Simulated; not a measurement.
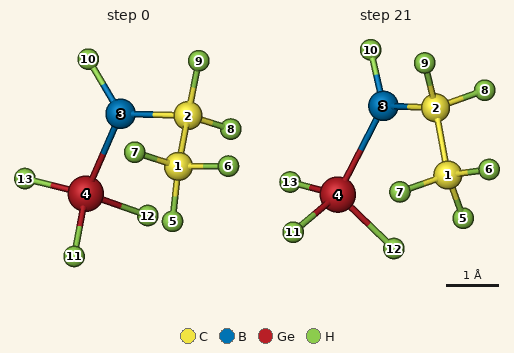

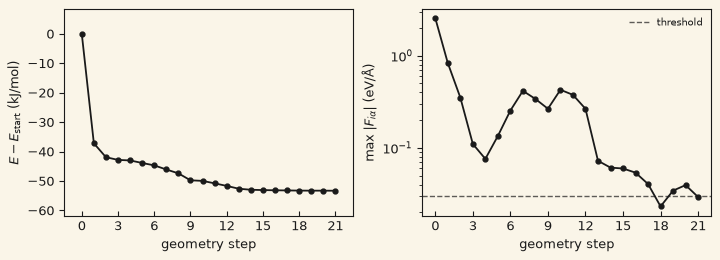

First and last geometry of a relaxation of C2H9BGe (coarse preliminary run), with the history of the run. Style: ball-and-stick. Shown from a free direction.

The start comes from a force field.

Computed with RKS PBE-D4/def2-SVP.

Input
```yaml
crystal:
  periodic: [false, false, false]
  atoms:
    - {symbol: C, position_ang: [-0.867100, 1.338600, -0.432900]}
    - {symbol: C, position_ang: [-0.377300, 0.788900, 0.851400]}
    - {symbol: B, position_ang: [0.865100, -0.131600, 0.574500]}
    - {symbol: Ge, position_ang: [0.800000, -1.835200, -0.473600]}
    - {symbol: H, position_ang: [-1.262300, 0.571600, -1.144400]}
    - {symbol: H, position_ang: [-1.777600, 2.061000, -0.217200]}
    - {symbol: H, position_ang: [-0.107200, 1.989200, -0.950900]}
    - {symbol: H, position_ang: [-1.125400, 0.205400, 1.339700]}
    - {symbol: H, position_ang: [-0.075600, 1.634000, 1.576900]}
    - {symbol: H, position_ang: [1.943300, 0.153400, 1.087100]}
    - {symbol: H, position_ang: [0.248200, -1.517000, -1.889600]}
    - {symbol: H, position_ang: [-0.295500, -2.760000, 0.231500]}
    - {symbol: H, position_ang: [2.051800, -2.533100, -0.537600]}
basis:
  gaussian: {orbitals: def2-SVP}
hamiltonian: {xc: pbe, dispersion: d4}
relax: {f_tol: 0.03, max_steps: 200}
```

Command:
```bash
dft run in.yaml --threads 4 --pin off --events-out ev --progress --plain --max-ram 10444MiB
```

> What do the curves and the structures tell?

It converged. Over 21 geometry steps the energy falls by 53.3 kJ/mol. The largest force component goes from 2.6 to 0.029 eV/Å. H12 moves most after the best rigid fit: 0.97 Å. Largest moves by element: H 0.97 Å, C 0.33 Å, B 0.24 Å, Ge 0.18 Å. Some distances before and after: Ge4–H13 1.435 → 1.553 Å, B3–Ge4 2.001 → 2.077 Å, C1–H6 1.182 → 1.109 Å, C2–H8 1.067 → 1.126 Å. Bond angles that change, for instance: C1–C2–B3 109.0° → 120.6°, B3–C2–H8 108.3° → 101.0°, H8–C2–H9 107.2° → 101.5°. Among other motions, groups turn about C2–B3 by about 50°. Cost: 30 s on 4 threads of Arm Neoverse V1, on a shared host.

```tsv
step	E − E(0), kJ/mol	largest force component, eV/Å
0	0.00	2.5587
1	-37.18	0.8337
2	-41.91	0.3517
3	-42.82	0.1103
4	-43.00	0.0760
5	-43.86	0.1348
6	-44.68	0.2543
7	-46.08	0.4161
8	-47.39	0.3399
9	-49.75	0.2661
10	-49.95	0.4274
11	-50.79	0.3762
12	-51.65	0.2657
13	-52.61	0.0725
14	-52.97	0.0611
15	-53.07	0.0598
16	-53.15	0.0539
17	-53.20	0.0406
18	-53.25	0.0232
19	-53.27	0.0344
20	-53.27	0.0395
21	-53.30	0.0293
```
